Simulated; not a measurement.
**Run report: HoS4, single-point calculation**

HoS4 (5 atoms in the cell), set up with DFT PBE, scalar-relativistic, plane waves, PAW; 4f electrons in the core of a trivalent norm-conserving potential.

The structure was made by a generator, so it may or may not be a known phase.

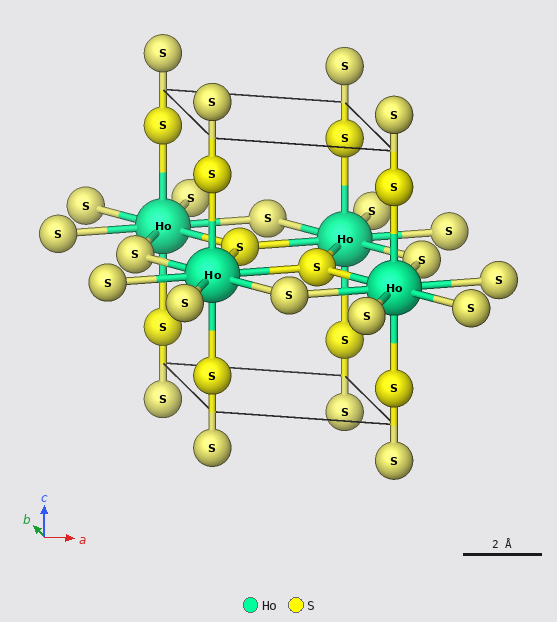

The structure (ball-and-stick view of the cell of the calculation, seen slightly off an axis; neighbours outside the cell are drawn fainter). An atom can appear more than once, as a periodic image.

### What the run reported

```tsv
quantity	value
outcome	refused by the program
space group (tolerance 0.01 Å)	P6/mmm (191)
hardware	1 thread of Intel Xeon @ 2.50GHz (Skylake/Cascade Lake), 189 GiB of memory available, shared host
```

### Diagnosis

The program refused the input: “output.bader: true with hamiltonian.pseudopotentials: <unaugmented record beside PAW files> — this reads the all-electron partial waves of every species, and a norm-conserving record has none; drop the request, or put every species on PAW files”

### Input file
```yaml
crystal:
  lattice:
    - [4.8333606928, 0.0, 0.0]
    - [-2.4166803464, 4.1858131456, 0.0]
    - [0.0, 0.0, 7.302138095]
  atoms:
    - { symbol: Ho, position: [0.0, 0.0, 0.5] }
    - { symbol: S, position: [0.3333333333, 0.6666666667, 0.5] }
    - { symbol: S, position: [0.6666666667, 0.3333333333, 0.5] }
    - { symbol: S, position: [0.0, 0.0, 0.8679995751] }
    - { symbol: S, position: [0.0, 0.0, 0.1320004249] }
basis:
  ecutwfc: 690
kpoints:
  mp_grid: { grid: [12, 12, 6] }
  band_path:
    path:
      - [[0.0, 0.0, 0.0], [0.5, 0.0, 0.0], [0.33333333, 0.33333333, 0.0], [0.0, 0.0, 0.0], [0.0, 0.0, 0.5], [0.5, 0.0, 0.5], [0.33333333, 0.33333333, 0.5], [0.0, 0.0, 0.5]]
      - [[0.5, 0.0, 0.5], [0.5, 0.0, 0.0]]
      - [[0.33333333, 0.33333333, 0.5], [0.33333333, 0.33333333, 0.0]]
    npoints: 14
hamiltonian:
  xc: pbe
  pseudopotentials:
    kind: paw
    paw: { Ho: "pseudopotentials/pbe/nc/lanthanide_3plus/Ho.nc.paw" }
scf:
  occupations: { method: gaussian, width: 0.1 }
  n_extra_bands: 12
output:
  forces: true
  stress: true
  eigenvalues: true
  populations: true
  dos: { projected: true, de: 0.02, nscf_kmesh: { grid: [15, 15, 8] } }
  bader: true
```

Launch command:
```bash
dft run input.yaml --threads 1 --pin off --max-ram 2560MiB --backend cpu --events-out ev --progress --plain --runs-dir out
```

### Output
```
Error: output.bader: true with hamiltonian.pseudopotentials: <unaugmented record beside PAW files> — this reads the all-electron partial waves of every species, and a norm-conserving record has none; drop the request, or put every species on PAW files
```

Timing: the PBE single point behind this (5 atoms in its input) lasted 0.16 s of wall time on one thread of Intel Xeon at 2.5 GHz (Skylake/Cascade Lake). The machine was shared, so the time is rough. The program was a development build.
